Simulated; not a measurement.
# Simulated STM of W(110)-(rectangular two-atom cell)-Cl, longbridge site, part 2 of 3

What would an STM show on W(110)-(rectangular two-atom cell)-Cl, longbridge site at several biases?

Plane-wave DFT, PBEsol, built-in PAW (the session's first sound run).

So far, work function, upper face (eV): step 2 (relaxing the slab) 4.11.

### 3. Images and spectra

This step: plane-wave DFT, PBEsol, built-in PAW; Tersoff-Hamann images.

In the Tersoff-Hamann model the current follows the density of the states between the Fermi level and the bias, at the tip's place. That density is a faint tail, so the mesh is dense, empty bands are added and converged tightly, and narrow windows give the spectrum.

Input file input.yaml:

```yaml
crystal:
  lattice:
    - [4.4689148571, 0.0, 0.0]
    - [0.0, 3.16, 0.0]
    - [0.0, 0.0, 25.8832768707]
  atoms:
    - { symbol: W, position: [0.0, 0.0, 0.328397368] }
    - { symbol: W, position: [0.5, 0.5, 0.328397368] }
    - { symbol: W, position: [0.0, 0.5, 0.4147255961] }
    - { symbol: W, position: [0.5, 0.0, 0.4147255961] }
    - { symbol: W, position: [0.0, 0.0, 0.4992441293] }
    - { symbol: W, position: [0.5, 0.5, 0.5022306098] }
    - { symbol: W, position: [0.0, 0.5, 0.5845810332] }
    - { symbol: W, position: [0.5, 0.0, 0.5841893934] }
    - { symbol: Cl, position: [0.0, 0.0, 0.6603881488] }
kpoints:
  mp_grid: { grid: [14, 20, 1] }
hamiltonian:
  xc: pbesol
scf:
  occupations: { method: fermi_dirac, width: 0.05 }
  convergence: { dr2_threshold: 1.0e-09 }
  n_extra_bands: 20
efield:
  axis: 3
  dipole_correction: true
  ramp_position: 0.97
  ramp_width: 0.06
output:
  band_densities:
    - { e_range: [-0.3, 0] }
    - { e_range: [-1.0, 0] }
    - { e_range: [-2.0, 0] }
    - { e_range: [0, 0.3] }
    - { e_range: [0, 1.0] }
    - { e_range: [0, 2.0] }
    - { e_range: [-2.0, -1.8] }
    - { e_range: [-1.8, -1.6] }
    - { e_range: [-1.6, -1.4] }
    - { e_range: [-1.4, -1.2] }
    - { e_range: [-1.2, -1.0] }
    - { e_range: [-1.0, -0.8] }
    - { e_range: [-0.8, -0.6] }
    - { e_range: [-0.6, -0.4] }
    - { e_range: [-0.4, -0.2] }
    - { e_range: [-0.2, 0.0] }
    - { e_range: [0.0, 0.2] }
    - { e_range: [0.2, 0.4] }
    - { e_range: [0.4, 0.6] }
    - { e_range: [0.6, 0.8] }
    - { e_range: [0.8, 1.0] }
    - { e_range: [1.0, 1.2] }
    - { e_range: [1.2, 1.4] }
    - { e_range: [1.4, 1.6] }
    - { e_range: [1.6, 1.8] }
    - { e_range: [1.8, 2.0] }
  band_residual_tolerance: 0.0001
  dos: { projected: true, e_range: [-5, 4] }
  write_potential: true
  write_density: true
  volumetric_format: npy
```

On the command line:

```sh
$ dft run input.yaml --threads 2 --pin off --max-ram 3072MiB --backend cpu --events-out ev --progress --plain --runs-dir out
```

Numbers of over 12 decimals in the logs are rounded to 6 here.

Output:

```text
[...]
Crystal: 9 atoms, lattice volume = 365.518 Å³
Basis set: ecut = 420 eV, 7163 PW (Γ)
Bands: 80, of which v1, the nominal top of the filled ones, is band 60 counted from 1 (59 counted from 0)
Symmetry: 4 space group operations
[...]
k-points: 88 of 280
[...]
SCF iter   1: F=—  HF=-83109.305815 eV  |F-HF|=—  |Δ(HF+E_count)|=         —  Δρ=8.61e-3  dr2=3.16e0  ethr=1.77e-3  p=0.030 e·Å  D=1.50e-2 V/Å  ΔV_dip=-0.39 eV  dr2_dipole=3.19e-2  V_vac-E_F(+/−)=4.80/5.19 eV  ⟨swp⟩=8.6  Hψ=33269  notcnv=0  defer=244
[...]
SCF iter  11: F=-83109.160608 eV  HF=-83109.160608 eV  |F-HF|=5.82e-11  |Δ(HF+E_count)|=  5.38e-10  Δρ=1.33e-7  dr2=1.93e-10  ethr=1.00e-12  p=0.071 e·Å  D=3.53e-2 V/Å  ΔV_dip=-0.91 eV  dr2_dipole=8.54e-13  V_vac-E_F(+/−)=4.13/5.04 eV  ⟨swp⟩=17.9  Hψ=27810  notcnv=0
SCF 1 converged in 11 iterations: F = -83109.160608 eV  dr2 = 1.93e-10
[...]
NSCF: frozen V_eff on 8 k-points
efield: sawtooth ramp at fractional position 0.9700 (kept from the solve that this one continues, or follows in the run), width 0.0600; the density the first Hamiltonian is built on has a dipole p = 0.071 e·Å; the dipole correction subtracts the counter field D = 3.53e-2 V/Å, which shifts the + side's vacuum level by -0.91 eV against the − side's; the planar-averaged density in the ramp window peaks in size at 2.8e-6 e/Å³
[...]
SCF converged after 11 iterations
Free energy (F): -83109.160608 eV
[...]
Internal energy: -83109.111950 eV  (E = F + TS)
E sigma→0 (E₀):  -83109.136279 eV
Entropy (-TS):   -0.048658 eV (-5.406 meV/atom)
Fermi energy:    5.532801 eV
Dipole field:    D = 0.035295 V/Å  (p = 0.071295 e·Å, saw-weighted, corrected)
Work function:   Φ+ = 4.1253 eV   Φ− = 5.0389 eV
[...]
--- Band table (eV; the first three rows and the last of 88) ---
  k-point 0: bands = [... 56 lower, 4.6909, 5.3479, 5.7067, 6.2436, 6.3999, 6.4018, 6.6858, 6.9206, ... 16 higher]
  k-point 1: bands = [... 56 lower, 4.7639, 5.3656, 5.6453, 6.2259, 6.3549, 6.3778, 6.7597, 6.9925, ... 16 higher]
  k-point 2: bands = [... 56 lower, 4.8625, 5.3693, 5.4692, 6.0727, 6.3077, 6.5330, 6.9336, 7.0155, ... 16 higher]
  k-point 87: bands = [... 56 lower, 5.7521, 6.3178, 6.3288, 6.9878, 7.2814, 7.2847, 7.3248, 7.3676, ... 16 higher]
--- Band densities, each state counted as filled ---
  window                                       electrons  max residual (eV)  cut levels
  e_range: [-0.3, 0]                            1.814286             4.2e-6           0
  e_range: [-1, 0]                              5.350000             4.2e-6           0
  e_range: [-2, 0]                             13.557143             4.2e-6           0
  e_range: [0, 0.3]                             1.764286             2.5e-5           0
  e_range: [0, 1]                               7.171429             3.5e-5           0
  e_range: [0, 2]                              17.164286             3.5e-5           0
  e_range: [-2, -1.8]                           1.892857             3.1e-6           0
  e_range: [-1.8, -1.6]                         1.742857             3.3e-6           0
  e_range: [-1.6, -1.4]                         2.128571             3.3e-6           0
  e_range: [-1.4, -1.2]                         1.228571             3.0e-6           0
  e_range: [-1.2, -1]                           1.214286             3.2e-6           0
  e_range: [-1, -0.8]                           0.928571             3.0e-6           0
  e_range: [-0.8, -0.6]                         1.142857             3.4e-6           0
  e_range: [-0.6, -0.4]                         0.921429             3.2e-6           0
  e_range: [-0.4, -0.2]                         0.964286             3.3e-6           0
  e_range: [-0.2, 0]                            1.392857             4.2e-6           0
  e_range: [0, 0.2]                             1.107143             1.8e-5           0
  e_range: [0.2, 0.4]                           1.271429             2.7e-5           0
  e_range: [0.4, 0.6]                           1.635714             3.4e-5           0
  e_range: [0.6, 0.8]                           1.542857             3.5e-5           0
  e_range: [0.8, 1]                             1.614286             3.3e-5           0
  e_range: [1, 1.2]                             1.792857             3.5e-5           0
  e_range: [1.2, 1.4]                           1.978571             3.5e-5           0
  e_range: [1.4, 1.6]                           1.892857             3.3e-5           0
  e_range: [1.6, 1.8]                           2.292857             3.4e-5           0
  e_range: [1.8, 2]                             2.035714             3.4e-5           0
```

Elapsed: 6.9 min, on 2 threads of Arm Neoverse N1, shared host; peak memory 2.5 GiB.

The column dr2 measures how far the density is from self-consistency, as an energy; F and HF (Harris–Foulkes) agree once it is small.

This step gave:

- energy at zero smearing: -83109.1363 eV
- work function, upper face: 4.125 eV
- work function, lower face: 5.039 eV
- dipole along the normal: 0.07129 e·Å
- decay constant at -0.3 V: 1.165 Å⁻¹
- decay constant at -1 V: 1.188 Å⁻¹
- decay constant at -2 V: 1.202 Å⁻¹
- decay constant at +0.3 V: 1.138 Å⁻¹
- decay constant at +1 V: 1.075 Å⁻¹
- decay constant at +2 V: 0.9709 Å⁻¹
- step between the vacuum levels: -0.9135 eV

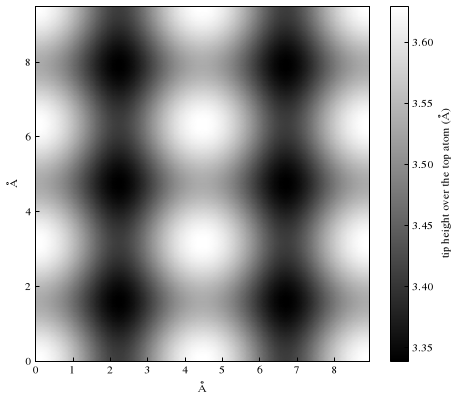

Tip height over the top atom over a1 and a2. Constant current at the density 4.406e-06 e/Å^3, sample bias +0.3 V. The cell is repeated, with its origin at the lower left corner.

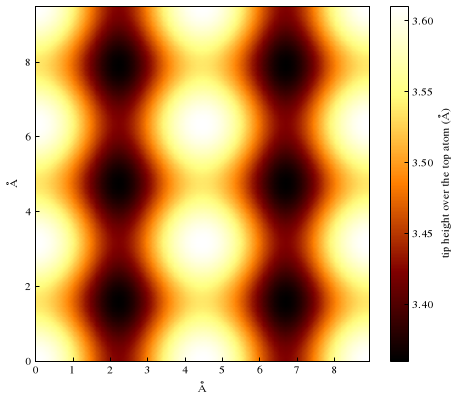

Tip height over the top atom over a1 and a2. Constant current at the density 2.607e-05 e/Å^3, sample bias +1 V. The cell is repeated, with its origin at the lower left corner.

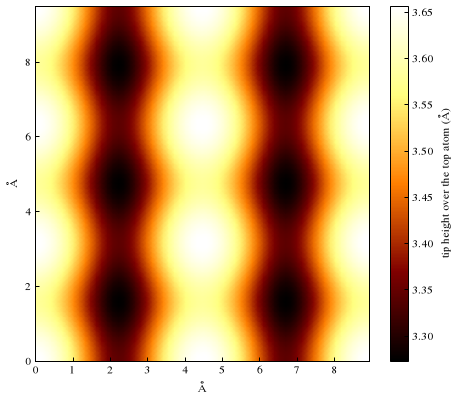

Tip height over the top atom over a1 and a2. Constant current at the density 6.641e-06 e/Å^3, sample bias -0.3 V. The cell is repeated, with its origin at the lower left corner.

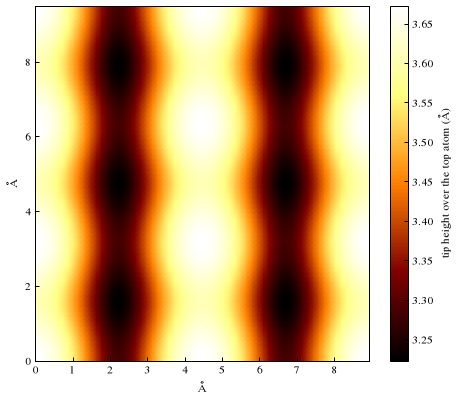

Tip height over the top atom over a1 and a2. Constant current at the density 1.199e-05 e/Å^3, sample bias -1 V. The cell is repeated, with its origin at the lower left corner.

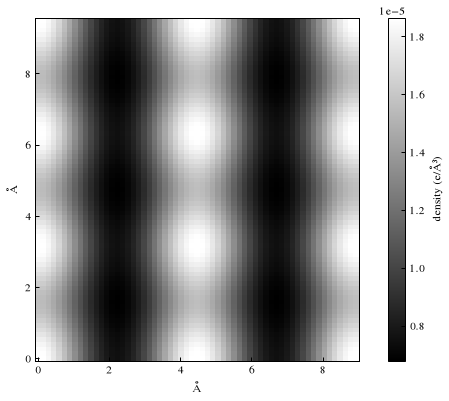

Density over a1 and a2. Constant height 3.5 Å over the top atom, sample bias -1 V. The cell is repeated, with its origin at the lower left corner.

Local density of states 4 A over the top atom against energy, zero at the Fermi level; values in e/(Å³ eV):

```csv
energy (eV),mean over the cell,over Cl (atom 9),over W (atom 7)
-1.90,4.2e-7,6.7e-7,5.8e-7
-1.70,4.0e-7,4.9e-7,4.3e-7
-1.50,3.1e-7,4.4e-7,4.0e-7
-1.30,4.9e-7,6.1e-7,5.1e-7
-1.10,4.0e-7,6.5e-7,4.7e-7
-0.90,8.7e-7,1.3e-6,1.1e-6
-0.70,2.8e-6,4.1e-6,3.6e-6
-0.50,2.3e-6,3.5e-6,3.3e-6
-0.30,4.6e-6,6.7e-6,6.1e-6
-0.10,7.7e-6,1.1e-5,9.2e-6
0.10,4.9e-6,6.2e-6,5.4e-6
0.30,6.5e-6,7.3e-6,6.3e-6
0.50,1.3e-5,1.4e-5,1.3e-5
0.70,1.1e-5,1.3e-5,1.2e-5
0.90,9.5e-6,1.3e-5,1.1e-5
1.10,1.1e-5,1.5e-5,1.3e-5
1.30,1.3e-5,1.9e-5,1.4e-5
1.50,1.4e-5,2.0e-5,1.7e-5
1.70,4.1e-5,5.6e-5,4.8e-5
1.90,3.4e-5,4.2e-5,3.8e-5
```

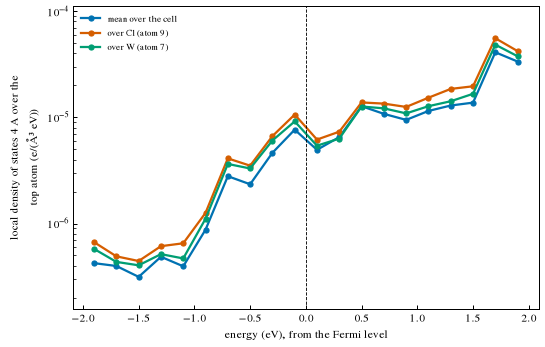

Local density of states 4 A over the top atom against energy.

States from 0 to 0.3 eV. The planar mean of the window's density by height over the top atom:

```csv
height over the top atom (Å),planar mean of the window's density (e/Å³)
1.50,4.0e-4
1.75,2.3e-4
2.00,1.3e-4
2.25,7.4e-5
2.50,4.2e-5
2.75,2.4e-5
3.00,1.4e-5
3.25,7.8e-6
3.50,4.4e-6
3.75,2.5e-6
4.00,1.4e-6
4.25,8.0e-7
4.50,4.5e-7
4.75,2.6e-7
5.00,1.4e-7
5.25,8.2e-8
5.50,4.7e-8
5.75,2.7e-8
6.00,1.5e-8
6.25,8.8e-9
6.50,5.1e-9
6.75,3.0e-9
7.00,1.8e-9
```

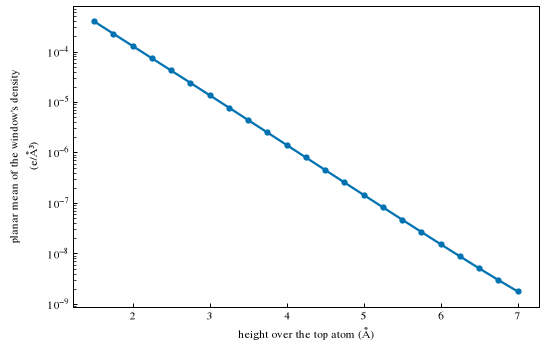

Planar mean of the window's density against height over the top atom.

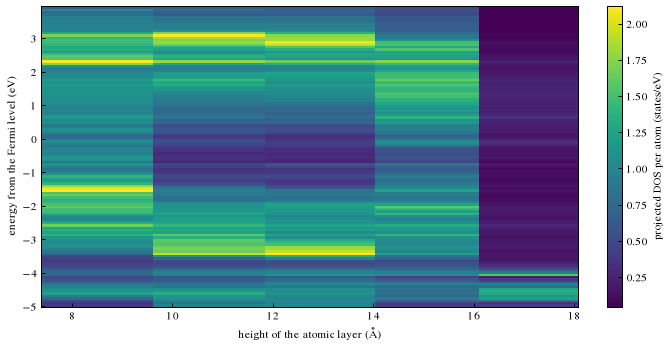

Projected DOS per atom over height of the atomic layer and energy from the Fermi level. Layers: W2 W2 W2 W2 Cl from below.

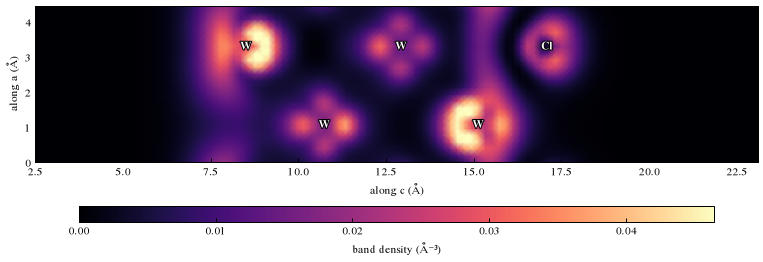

Band density in the ca plane at fractional y = 0.000, with atoms of W and Cl within 0.2 Å of it. The map starts off the cell's origin, so that atoms lie inside it. The far vacuum is left out of the map.

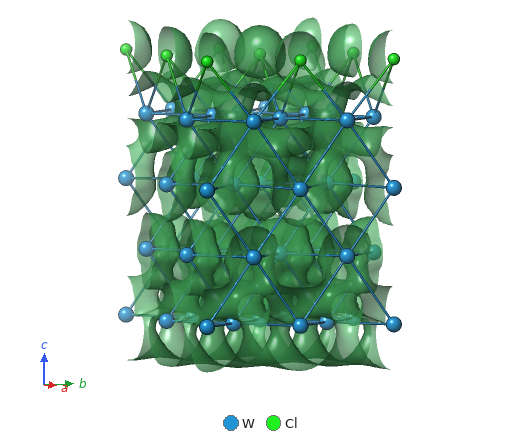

Surface of band density = 0.01 Å⁻³, which holds about 70 % of the integral of its size. 2×2×1 cells are drawn.

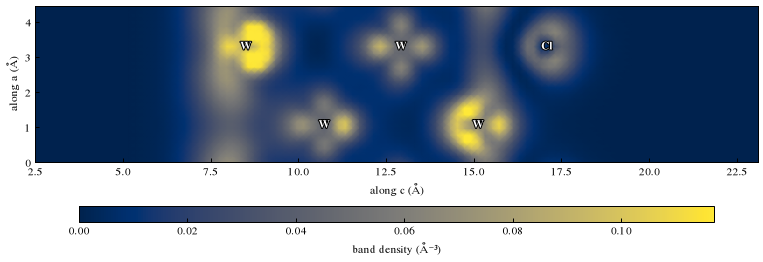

Band density in the ca plane at fractional y = 0.000, with atoms of W and Cl within 0.2 Å of it. The map starts off the cell's origin, so that atoms lie inside it. The far vacuum is left out of the map.

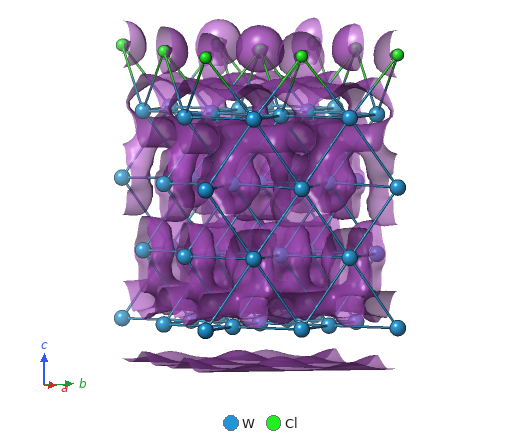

Surface of band density = 0.031 Å⁻³, which holds about 70 % of the integral of its size. 2×2×1 cells are drawn.

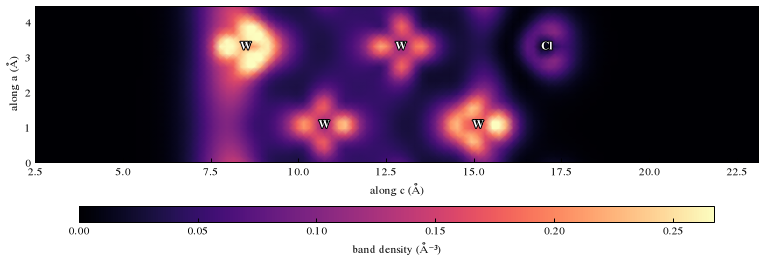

Band density in the ca plane at fractional y = 0.000, with atoms of W and Cl within 0.2 Å of it. The map starts off the cell's origin, so that atoms lie inside it. The far vacuum is left out of the map.

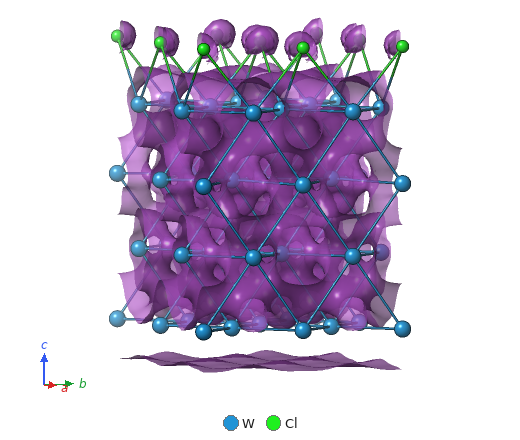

Surface of band density = 0.076 Å⁻³, which holds about 70 % of the integral of its size. 2×2×1 cells are drawn.

By hand: a state at energy E under a flat barrier decays with κ = 0.512 √(barrier in eV) Å⁻¹. For the window at +0.3 V the mean barrier is 4.13 − (+0.15) = 3.98 eV, so κ = 1.02 Å⁻¹ for states at the zone centre; the fit gives 1.14 Å⁻¹. It is larger, as for states with momentum along the surface, which decay faster.

Over the biases and setpoints the corrugation runs from 0.25 to 0.45 Å.

[end of part 2 of 3]

[Logs are printed without paths, hosts, clocks, repeated set-up lines and the standing remarks that a program may print on its own settings, such as how far it seeks lower states.]

[Hosts, paths, dates, database ids (printed as entryN), source tags and the programs' standing remarks are cut or masked in the printed files.]
